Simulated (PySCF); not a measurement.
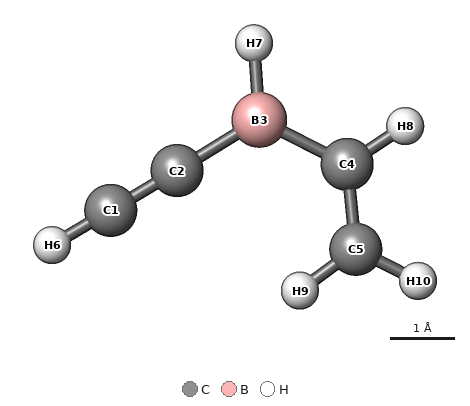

**Figure 1.** The input geometry of the first run (ball-and-stick view, seen at a tilt; atoms are numbered from 1 in the order of the input). Bond lengths as drawn: B–C 1.52 to 1.55 Å, B–H 1.21 Å, C–C 1.22 to 1.35 Å and C–H 1.08 to 1.10 Å.

# Two runs on C₄H₅B

System: C₄H₅B.
Method of the first run: GIAO PBE0/STO-3G NMR shielding, non-relativistic, gas phase (PySCF 2.14.0).

The geometry comes from this level: PBE0-D3(BJ)/def2-SVP. Text and figures count atoms from 1; the logs count them from 0 in places.

## The input, the first run
```
{"job": {"kind": "nmr", "xc": "PBE0", "basis": "STO-3G", "pop": true}, "charge": 0, "multiplicity": 1}
C      2.365470    -0.611333     0.525928
C      1.442234     0.126936     0.223725
B      0.300279     1.060391    -0.153892
C     -1.150448     0.542887    -0.303967
C     -1.478728    -0.749065    -0.119695
H      3.184514    -1.255099     0.792846
H      0.560606     2.228445    -0.335028
H     -1.950928     1.242606    -0.572383
H     -0.717093    -1.489717     0.149892
H     -2.504862    -1.118066    -0.228091
```

The first line tells a small driver script what to run in PySCF; the rest is the geometry in Å.

Command:
```bash
OMP_NUM_THREADS=1 python <driver script> task.json out
```

Hardware: 1 CPU thread, shared host.

## Output (the first run)
```
coarse grid: 8536 points
cycle   1  E = -177.7497248699  dE =  4.559e-01  |g| = 2.429e-01  |ddm| = 4.240e+00
cycle   2  E = -177.7242779825  dE =  2.545e-02  |g| = 4.031e-01  |ddm| = 7.119e-01
cycle   3  E = -177.7680717412  dE = -4.379e-02  |g| = 9.564e-02  |ddm| = 4.672e-01
cycle   4  E = -177.7706168611  dE = -2.545e-03  |g| = 3.082e-02  |ddm| = 1.278e-01
cycle   5  E = -177.7708515019  dE = -2.346e-04  |g| = 1.190e-02  |ddm| = 4.246e-02
cycle   6  E = -177.7708965099  dE = -4.501e-05  |g| = 1.413e-03  |ddm| = 1.594e-02
cycle   7  E = -177.7708973828  dE = -8.729e-07  |g| = 1.698e-04  |ddm| = 2.468e-03
final grid: 82904 points
cycle   8  E = -177.7570134004  dE = -6.724e-06  |g| = 2.004e-03  |ddm| = 1.065e-02
cycle   9  E = -177.7570141568  dE = -7.564e-07  |g| = 1.480e-03  |ddm| = 5.065e-03
cycle  10  E = -177.7570148014  dE = -6.446e-07  |g| = 6.362e-04  |ddm| = 2.384e-03
cycle  11  E = -177.7570149103  dE = -1.089e-07  |g| = 1.366e-04  |ddm| = 7.206e-04
cycle  12  E = -177.7570149155  dE = -5.226e-09  |g| = 4.905e-05  |ddm| = 1.884e-04
cycle  13  E = -177.7570149162  dE = -7.385e-10  |g| = 1.066e-05  |ddm| = 6.314e-05
converged SCF energy = -177.7570149162

GIAO shielding tensors (ppm)
atom      isotropic    diamagn.    paramagn.     s11        s22        s33       span
  0 C      124.751     265.109    -140.358    101.992    111.105    161.156     59.164
  1 C      158.728     264.568    -105.840     90.471     95.465    290.247    199.776
  2 B       71.277     196.331    -125.053     20.593     43.531    149.709    129.116
  3 C      112.462     251.708    -139.246     13.615     95.304    228.466    214.851
  4 C      106.923     253.485    -146.561     13.744     98.583    208.443    194.699
  5 H       27.476      30.616      -3.140     24.946     25.613     31.868      6.922
  6 H       26.668      29.704      -3.035     24.661     27.251     28.094      3.433
  7 H       25.590      29.849      -4.259     23.104     25.464     28.202      5.097
  8 H       25.732      33.126      -7.395     23.094     25.027     29.074      5.980
  9 H       26.040      29.788      -3.748     23.832     25.960     28.328      4.495
```

For the second run the input was changed thus:
```diff
-"basis": "STO-3G"
+"basis": "6-31G"
```

Predict how the results change.

The total energy of the second run is 1355.6 kcal/mol lower, which measures the change of settings and not a stability. The HOMO goes from −5.98 to −7.69 eV. The LUMO goes from 0.21 to −2.07 eV. The dipole moment goes from 1.22 to 1.37 D. Of all shieldings, the largest change is that of C5, by −54.9 ppm. The SCF takes 14 iterations against 13. The basis functions go from 30 to 55.

## Output (the second run)
```
coarse grid: 8536 points
cycle   1  E = -179.9244054960  dE =  4.139e-01  |g| = 3.230e-01  |ddm| = 3.089e+00
cycle   2  E = -179.9050207120  dE =  1.938e-02  |g| = 4.235e-01  |ddm| = 8.131e-01
cycle   3  E = -179.9500254426  dE = -4.500e-02  |g| = 1.603e-01  |ddm| = 5.425e-01
cycle   4  E = -179.9568721951  dE = -6.847e-03  |g| = 2.340e-02  |ddm| = 1.512e-01
cycle   5  E = -179.9569731145  dE = -1.009e-04  |g| = 1.394e-02  |ddm| = 3.311e-02
cycle   6  E = -179.9570230996  dE = -4.999e-05  |g| = 2.789e-03  |ddm| = 1.399e-02
cycle   7  E = -179.9570257262  dE = -2.627e-06  |g| = 4.779e-04  |ddm| = 3.670e-03
final grid: 82904 points
cycle   8  E = -179.9172386579  dE = -1.384e-05  |g| = 5.228e-03  |ddm| = 1.720e-02
cycle   9  E = -179.9172396280  dE = -9.701e-07  |g| = 4.989e-03  |ddm| = 1.094e-02
cycle  10  E = -179.9172468337  dE = -7.206e-06  |g| = 6.233e-04  |ddm| = 5.452e-03
cycle  11  E = -179.9172469486  dE = -1.149e-07  |g| = 1.828e-04  |ddm| = 7.323e-04
cycle  12  E = -179.9172469569  dE = -8.327e-09  |g| = 5.243e-05  |ddm| = 1.990e-04
cycle  13  E = -179.9172469573  dE = -3.648e-10  |g| = 3.941e-05  |ddm| = 7.952e-05
cycle  14  E = -179.9172469577  dE = -3.962e-10  |g| = 5.703e-06  |ddm| = 3.606e-05
converged SCF energy = -179.9172469577

GIAO shielding tensors (ppm)
atom      isotropic    diamagn.    paramagn.     s11        s22        s33       span
  0 C       81.531     278.174    -196.643     37.108     46.482    161.003    123.895
  1 C      109.078     257.970    -148.892     15.431     19.422    292.381    276.950
  2 B       61.707     197.915    -136.208     11.195     41.485    132.442    121.248
  3 C       59.196     253.589    -194.393    -58.217     40.917    194.887    253.104
  4 C       52.047     259.215    -207.168    -55.888     36.658    175.372    231.260
  5 H       27.962      29.811      -1.849     25.566     26.315     32.006      6.440
  6 H       25.756      28.537      -2.780     23.681     26.598     26.990      3.308
  7 H       24.941      29.152      -4.211     22.090     25.407     27.325      5.236
  8 H       25.122      33.347      -8.225     22.593     24.546     28.228      5.635
  9 H       25.568      29.720      -4.152     23.339     25.941     27.425      4.086
```

## The two runs side by side

| quantity | the first run | the second run |
| --- | --- | --- |
| outcome | converged | converged |
| total energy (hartree) | −177.757015 | −179.917247 |
| HOMO (eV) | −5.98 | −7.69 |
| LUMO (eV) | 0.21 | −2.07 |
| dipole moment (D) | 1.22 | 1.37 |
| shielding of C1 (ppm) | 124.8 | 81.5 |
| shielding of C2 (ppm) | 158.7 | 109.1 |
| shielding of B3 (ppm) | 71.3 | 61.7 |
| shielding of C4 (ppm) | 112.5 | 59.2 |
| shielding of C5 (ppm) | 106.9 | 52.0 |
| shielding of H7 (ppm) | 26.7 | 25.8 |
| shielding of H8 (ppm) | 25.6 | 24.9 |
| SCF iterations | 13 | 14 |
| basis functions | 30 | 55 |
| wall time (shared host) | 1.9 s | 3.6 s |

Hardware used for the timed runs behind this: one thread of Arm Neoverse V1. The machines were shared with other jobs.
